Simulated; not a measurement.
**CH4O2Se (SMILES OC(O)[SeH]): density, localisation and related maps**

Input file:

```
basis:
  gaussian: {orbitals: def2-TZVPD}
crystal:
  periodic: [false, false, false]
  atoms:
    - {symbol: C, position_ang: [-0.519021, -0.370488, 1.264313]}
    - {symbol: O, position_ang: [-0.334449, -1.691963, 1.626746]}
    - {symbol: O, position_ang: [-0.747213, 0.507804, 2.303115]}
    - {symbol: Se, position_ang: [-2.046655, -0.326795, -0.067886]}
    - {symbol: H, position_ang: [-1.162777, -2.037269, 1.993685]}
    - {symbol: H, position_ang: [0.397394, -0.045922, 0.756598]}
    - {symbol: H, position_ang: [-1.647882, 0.370551, 2.634996]}
    - {symbol: H, position_ang: [-2.219617, 1.137188, 0.007393]}
hamiltonian: {xc: pbe0}
output: {forces: true, orbitals: {seedname: orbitals}}
```

Command:

```sh
dft run input.yaml --threads 2 --pin off --max-ram 4350MiB --events-out events.jsonl --progress --plain --runs-dir runs
```

Geometry: B3LYP-D3(BJ)/def2-SVP.

Level of theory: isolated molecule in a Gaussian basis; Kohn-Sham density functional theory, functional PBE0.

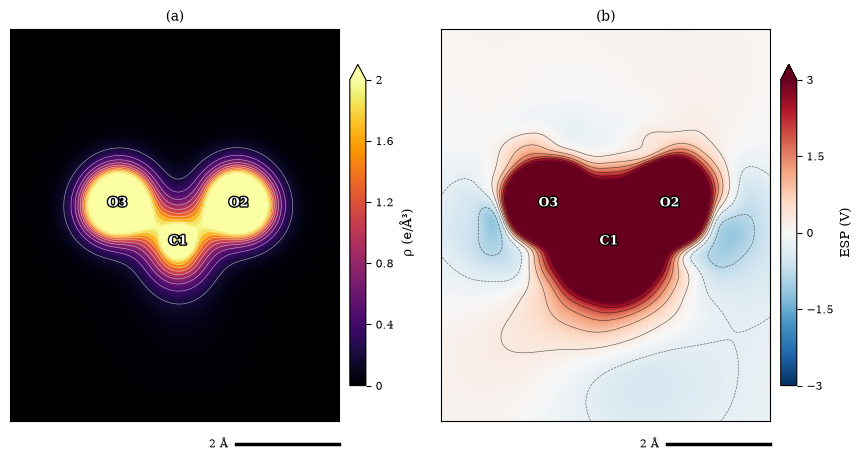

Figure 1. (a) total electron density; (b) molecular electrostatic potential on the plane of atoms O2, C1 and O3.

What do the fields say about this system?

Answer. The section cuts through C and O sites.
C–O (1.38 Å): the density is about 2.3 e/Å³ at the midpoint, with its minimum of 2 e/Å³ about 0.5 Å from C.
In this plane, outside the dense part of the molecule, the potential is most negative (−1.2 V) near O3.

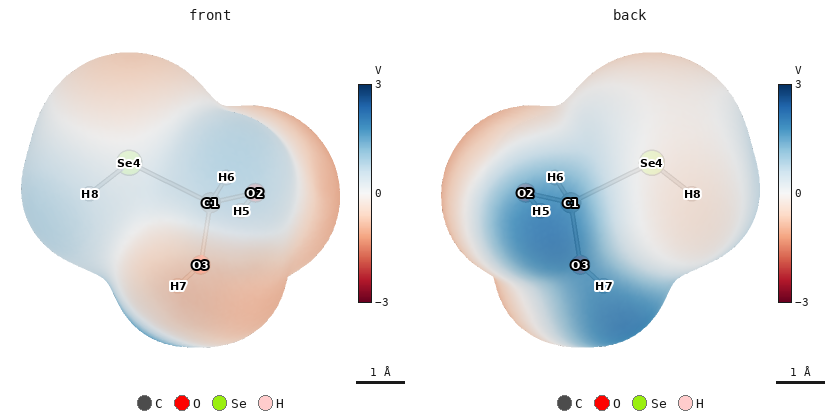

Figure 2. The electrostatic potential painted on the density surface at 0.001 e/bohr³, seen from the front and from behind; the colour scale runs from red (negative) to blue (positive).

Describe the electrostatic potential map.

Answer. The most negative region (about −1.0 V) lies over O2 and O3, the most positive (about +2.1 V) over H5 and H7.

What dipole moment does the calculation give?

Answer. Its dipole moment is 1.51 D.

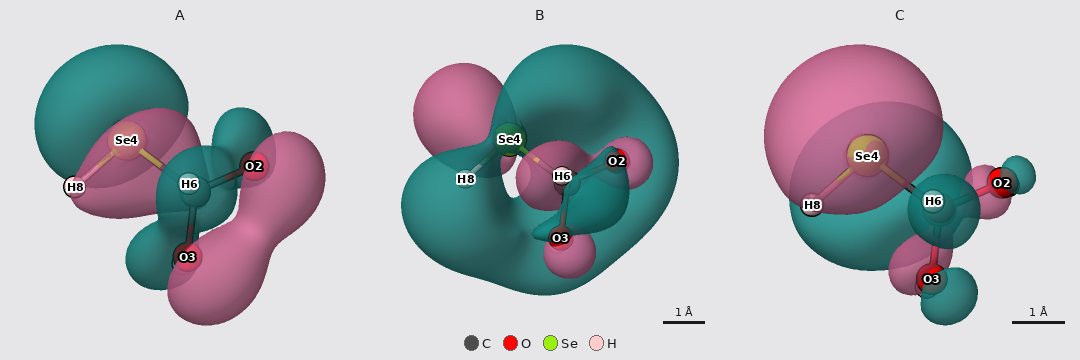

Figure 3. Three frontier orbitals at ±0.05 Å⁻³ᐟ² (teal and pink are the two phases), in no order.

Order the three orbitals by energy and name them.

Answer. A is the HOMO−1 (−8.28 eV). By Hirshfeld shares it lies mainly on Se4 (about 40 %), O3 (about 20 %), O2 (about 15 %) and C1 (about 15 %). C is the HOMO (−7.08 eV). It lies mainly on Se4 (about 85 %); largely a lone pair of Se4. B is the LUMO (−0.67 eV). Its weight (Hirshfeld) is mainly on Se4 (about 40 %), H5 (about 15 %), C1 (about 15 %), H8 (about 10 %) and H7 (about 10 %).

What is the HOMO–LUMO gap?

Answer. 6.41 eV between the orbital energies.

The run behind this (8 atoms in its input) took 7.2 s (wall time) on 2 threads of Arm Neoverse V1. The host was shared with other jobs. The program was a development build.
